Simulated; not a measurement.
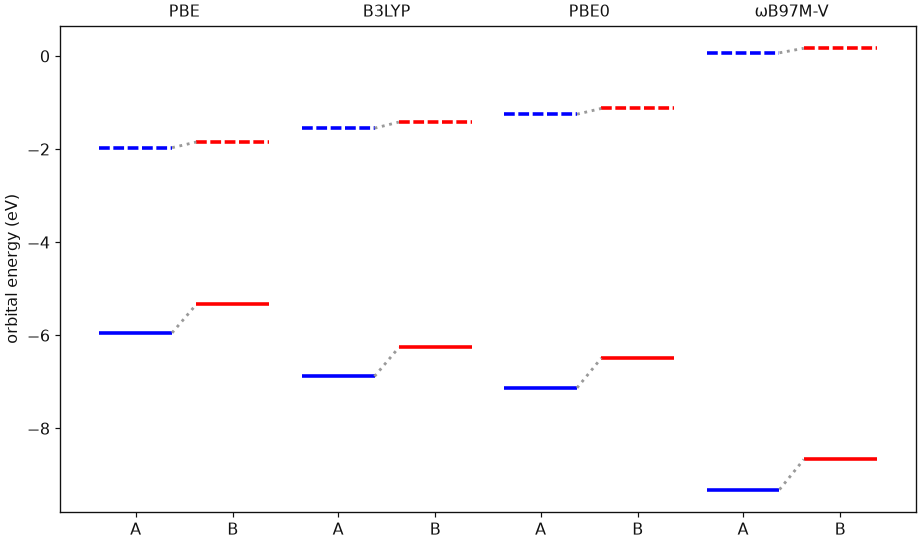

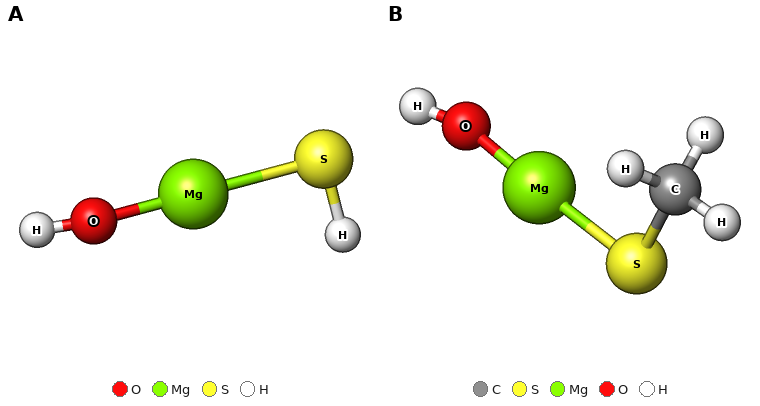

One change: A, MgH₂SO (SMILES [OH][Mg][SH]), becomes B, CH₄MgOS (SMILES C[S][Mg][OH]). H on S is replaced by CH₃. HOMO (solid) and LUMO (dashed) computed in def2-TZVPP at PBE0-D4/def2-TZVP geometries, both minima by their frequencies, gas phase. Empty levels above zero depend strongly on the basis.

Q: What does the change do to HOMO and LUMO?

A: PBE: the HOMO rises by 0.61 eV, the LUMO rises by 0.12 eV, and the separation goes from 3.98 to 3.49 eV. B3LYP: the HOMO rises by 0.62 eV, the LUMO rises by 0.13 eV, and the separation goes from 5.33 to 4.84 eV. PBE0: the HOMO rises by 0.64 eV, the LUMO rises by 0.12 eV, and the separation goes from 5.88 to 5.36 eV. ωB97M-V: the HOMO rises by 0.65 eV, the LUMO rises by 0.10 eV, and the separation goes from 9.39 to 8.83 eV.

Q: Do the functionals agree on the effect?

A: They agree on the direction for both levels; the HOMO shift lies between 0.61 and 0.65 eV and the LUMO shift between 0.10 and 0.13 eV, while the separations themselves differ by up to 5.4 eV between functionals.

Note: one conformer of each flexible molecule.
